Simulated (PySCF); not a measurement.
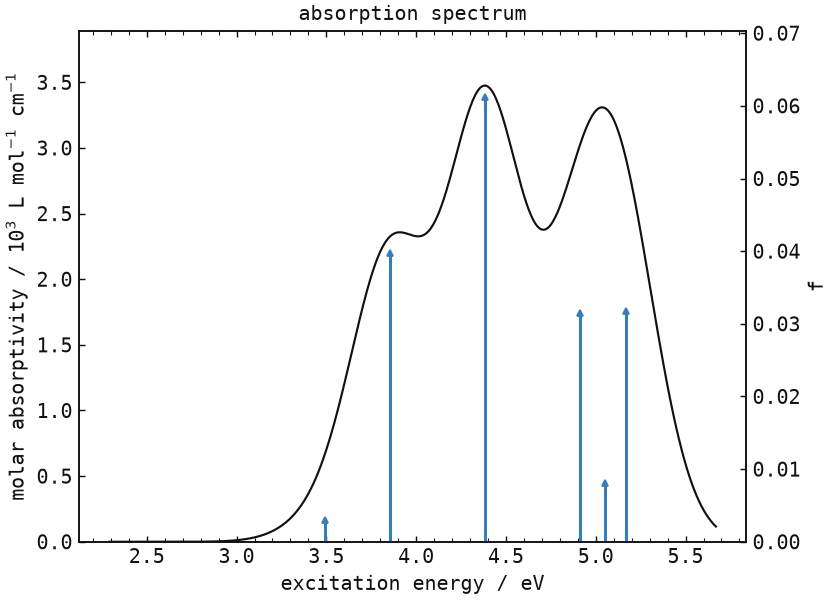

Computed absorption of C₆H₁₄P⁻, SMILES CC[P-]CC(C)C. Vertical TDDFT excitations, CAM-B3LYP/def2-SVPD (IEF-PCM acetone) with PySCF 2.14.0, at a PBE0-D3(BJ)/def2-SVP geometry (no frequency check). The lowest 6 singlet states are shown; each is broadened by a Gaussian of 1/e half-width 0.30 eV. Sticks give oscillator strengths (right axis).

Where is the maximum of the broadened curve, and how high is it?

At about 4.4 eV (283 nm), with ε near 3500 L mol⁻¹ cm⁻¹.

Which of the computed transitions is the brightest, and what character does the calculation give it?

S3 at 4.38 eV (283 nm), f = 0.061, mainly HOMO → LUMO+2 (80 %).

List the transitions behind the spectrum.

```
state  E (eV)  λ (nm)      f        main character
   S1    3.49     355  0.003  HOMO → LUMO+1 (68 %)
   S2    3.85     322  0.040    HOMO → LUMO (60 %)
   S3    4.38     283  0.061  HOMO → LUMO+2 (80 %)
   S4    4.91     252  0.031  HOMO → LUMO+3 (46 %)
   S5    5.05     245  0.008    HOMO → LUMO (25 %)
   S6    5.17     240  0.032  HOMO → LUMO+5 (54 %)
```

Note: one conformer of a flexible molecule; core orbitals are frozen in the response.

Cost: the TDDFT CAM-B3LYP/def2-SVPD run behind this (21 atoms in its input) needed 52 s of wall time on one thread of Arm Neoverse V1, with a peak memory of 1.4 GiB. The host was shared with other jobs.
